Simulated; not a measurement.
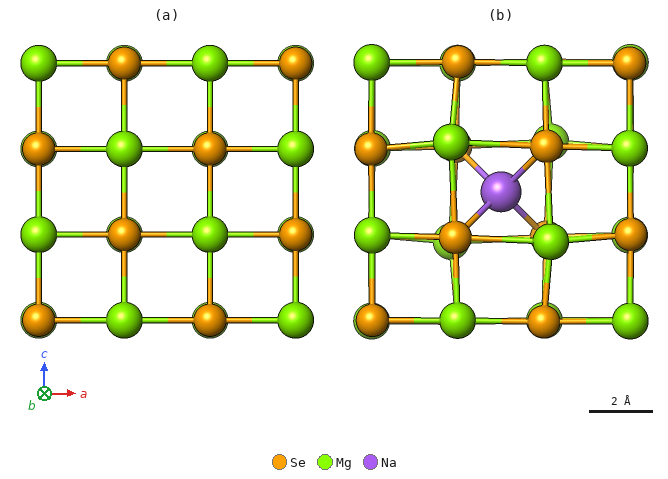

Left: perfect MgSe. Right: the same region with one point defect, after relaxing the atoms in a supercell of 64 sites. Style: ball-and-stick. Shown: the atoms within 6.0 Å of one point, in a slice 3.4 Å thick across the line of sight, along the b axis.

Method: DFT, PBEsol, PAW, plane waves. Settings: plane-wave cutoff 420 eV; k-point mesh 1 × 1 × 1; mesh shifted by (0.25, 0.25, 0.25); no spin polarisation. Fermi-Dirac smearing of 0.01 eV. A uniform background neutralises the charged cell. The axes drawn are those of the host's conventional cell.

What kind of defect was made?

An extra sodium atom is put between the host's atoms (an interstitial).

The charge state of the cell is +1.

What does the relaxation do around it?

The Na atom starts with 4 Mg at 2.36 Å, 4 Se at 2.36 Å around its place and ends with 4 Se at 2.51 Å, 4 Mg at 2.74 to 2.75 Å. Of the host's atoms, a magnesium atom moves furthest from its site, by 0.39 Å.

Limits of the set-up: the cell is charged, on a uniform background, and energies carry no finite-size correction.

Timing: the PBEsol relaxation behind this (65 atoms in its input) needed 5.1 s (wall time) on one NVIDIA GB200 GPU, with 8 threads of Arm Neoverse V2. The machine was shared with other jobs. The program was a development build.
